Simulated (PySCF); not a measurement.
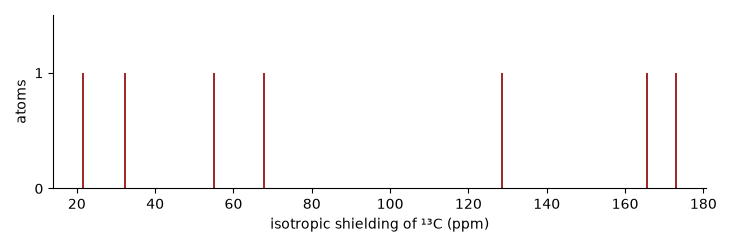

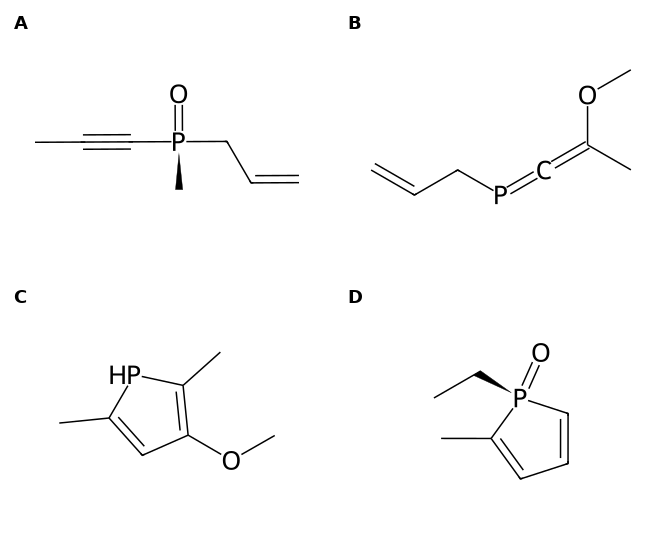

The sticks are computed shieldings of one of the molecules, for one fixed geometry (GFN2-xTB) with near-equal lines merged to their mean. Low shielding means a high chemical shift. Method: GIAO PBE0/pcSseg-1 NMR shielding, non-relativistic, gas phase (PySCF 2.14.0).

Which molecule gives this pattern?

C, `COc1cc(C)[pH]c1C`. Its 7 C atoms give lines at 21.5, 32.2, 55.0, 67.9, 128.7, 165.5, 173.1 ppm.

The geometry is semi-empirical. Around P such bond lengths and angles can be off by a tenth of an ångström or more and by several degrees, and values that hang on the shape move with them.

Timing: 4 timed runs behind this (PBE0/pcSseg-1 NMR shielding; inputs of 20 atoms) took 1.9 to 2.1 min of wall time each, on one thread (processor not recorded).
